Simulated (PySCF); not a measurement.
# C6H8F2: NMR shielding calculation

System: C6H8F2, SMILES F[C@H]1[C@H]2CC[C@H](F)[C@@H]12.
Method: GIAO mPW1PW91/pcSseg-1 NMR shielding, non-relativistic, gas phase (PySCF 2.14.0).

The geometry comes from this level: GFN2-xTB. Figures and captions count atoms from 1; the log counts them from 0 in places.

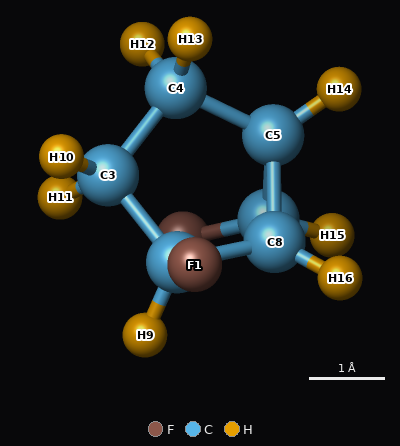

**Figure 1.** The structure (ball-and-stick view, seen at a tilt; atoms are numbered from 1 in the order of the input). Bond lengths as drawn: C–C 1.50 to 1.54 Å, C–F 1.36 to 1.38 Å and C–H 1.08 to 1.10 Å.

Input
```
{"job": {"xc": "mPW1PW91", "basis": "pcSseg-1", "kind": "nmr", "pop": false}, "charge": 0, "multiplicity": 1}
F      0.138401     1.869204     1.556486
C     -0.380769     0.662028     1.120678
C     -1.080102     0.837449    -0.231127
C     -0.048865     0.466304    -1.308268
C      0.957010    -0.428881    -0.614193
C      0.430256    -1.580227     0.182272
F     -0.868922    -1.973315     0.058958
C      0.763495    -0.297199     0.877208
H     -1.062333     0.334568     1.914011
H     -1.429449     1.863001    -0.338004
H     -1.940566     0.172611    -0.276658
H     -0.521082    -0.031620    -2.155030
H      0.466253     1.355900    -1.673040
H      1.936368    -0.522690    -1.059666
H      1.054444    -2.450305     0.349837
H      1.578264    -0.267883     1.585124
```

The first line tells a small driver script what to run in PySCF; the rest is the geometry in Å.

Run on 1 CPU thread, shared host.

Launched with:
```bash
OMP_NUM_THREADS=1 python <driver script> task.json out
```

What the program printed
```
coarse grid: 13648 points
cycle   1  E = -432.8265751383  dE =  1.261e+00  |g| = 6.532e-01  |ddm| = 3.542e+00
cycle   2  E = -432.7785787900  dE =  4.800e-02  |g| = 8.903e-01  |ddm| = 1.122e+00
cycle   3  E = -432.9002163462  dE = -1.216e-01  |g| = 6.836e-02  |ddm| = 6.871e-01
cycle   4  E = -432.9008869583  dE = -6.706e-04  |g| = 3.731e-02  |ddm| = 8.467e-02
cycle   5  E = -432.9011936489  dE = -3.067e-04  |g| = 5.232e-03  |ddm| = 3.916e-02
cycle   6  E = -432.9011986523  dE = -5.003e-06  |g| = 1.761e-03  |ddm| = 6.253e-03
final grid: 133432 points
cycle   7  E = -432.9632606233  dE = -5.580e-05  |g| = 7.118e-03  |ddm| = 3.937e-02
cycle   8  E = -432.9632509858  dE =  9.638e-06  |g| = 1.014e-02  |ddm| = 1.549e-02
cycle   9  E = -432.9632724922  dE = -2.151e-05  |g| = 7.424e-04  |ddm| = 8.671e-03
cycle  10  E = -432.9632725771  dE = -8.497e-08  |g| = 2.849e-04  |ddm| = 8.433e-04
cycle  11  E = -432.9632725896  dE = -1.242e-08  |g| = 5.257e-05  |ddm| = 2.383e-04
cycle  12  E = -432.9632725901  dE = -5.235e-10  |g| = 1.911e-05  |ddm| = 5.868e-05
```

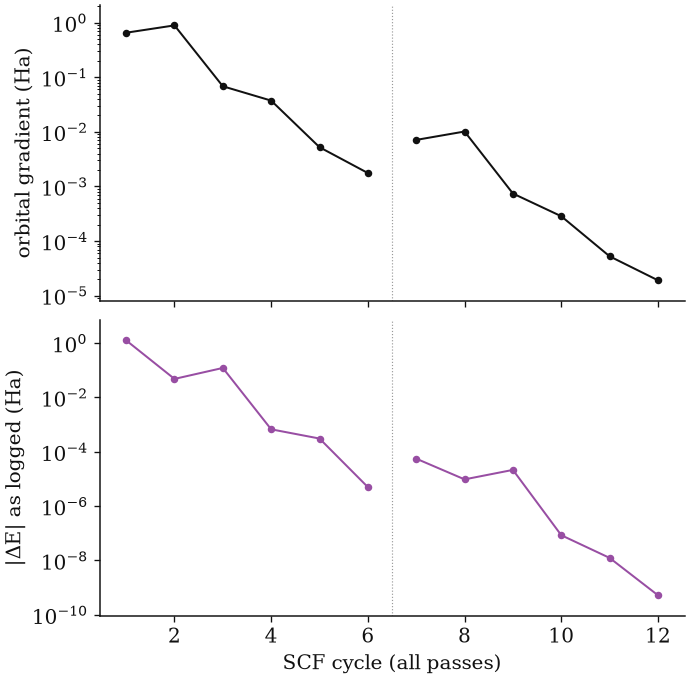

**Figure 2.** Convergence of the self-consistent field: orbital gradient and size of the energy change against the SCF cycle. The dotted line marks the change from a coarse to the final integration grid. The first 6 cycles use a coarse grid, the final grid takes over at cycle 7, and the field converges after 12 cycles in all.

```
converged SCF energy = -432.9632725901

GIAO shielding tensors (ppm)
atom      isotropic    diamagn.    paramagn.     s11        s22        s33       span
  0 F      372.900     472.522     -99.622    303.809    398.728    416.163    112.354
  1 C       85.259     239.009    -153.750     56.386     76.547    122.845     66.458
  2 C      148.694     248.371     -99.677    123.644    150.320    172.119     48.475
  3 C      157.522     243.391     -85.870    128.329    167.593    176.643     48.314
  4 C      159.064     252.598     -93.534    123.173    151.158    202.861     79.688
  5 C      108.644     243.817    -135.174     53.102     85.076    187.753    134.651
  6 F      435.166     473.765     -38.600    402.498    407.799    495.201     92.703
  7 C      154.156     252.955     -98.799    122.099    137.078    203.292     81.193
  8 H       26.406      28.571      -2.165     22.244     26.984     29.991      7.747
  9 H       29.626      28.903       0.722     25.313     27.128     36.436     11.123
 10 H       29.922      29.670       0.252     26.250     27.725     35.791      9.541
 11 H       29.665      28.590       1.075     25.228     26.681     37.086     11.858
 12 H       29.263      29.259       0.005     24.295     26.985     36.510     12.215
 13 H       30.293      31.253      -0.960     23.935     26.910     40.035     16.101
 14 H       27.099      30.013      -2.914     21.604     26.735     32.958     11.355
 15 H       30.061      31.314      -1.252     24.288     26.936     38.960     14.671
```

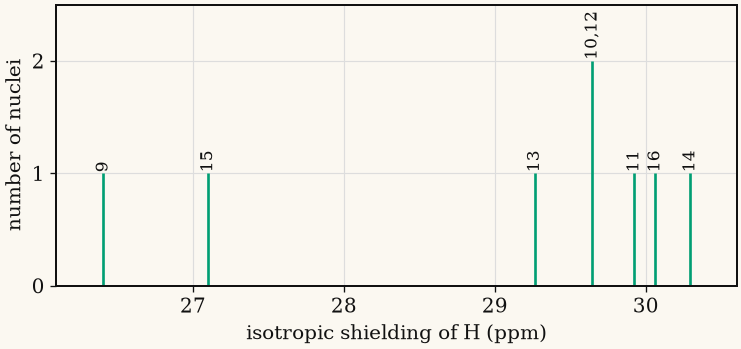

**Figure 3.** Isotropic shieldings of the hydrogen nuclei in this fixed geometry, labelled by atom number; shielding grows to the right, so chemical shift grows to the left. The least shielded is H9 (26.4 ppm), the most shielded H14 (30.3 ppm).

Results in brief

```json
{"quantity": "outcome", "value": "converged"}
{"quantity": "total energy", "value": "−432.963273 hartree"}
{"quantity": "HOMO", "value": "−8.14 eV"}
{"quantity": "LUMO", "value": "1.20 eV"}
{"quantity": "dipole moment", "value": "1.44 D"}
{"quantity": "isotropic shielding, F", "value": "372.9 to 435.2 ppm"}
{"quantity": "isotropic shielding, C", "value": "85.3 to 159.1 ppm"}
{"quantity": "isotropic shielding, H", "value": "26.4 to 30.3 ppm"}
{"quantity": "wall time", "value": "23 s"}
{"quantity": "peak memory", "value": "0.78 GiB"}
```

Hardware: one thread of Arm Neoverse V2. The machine was shared with other jobs.
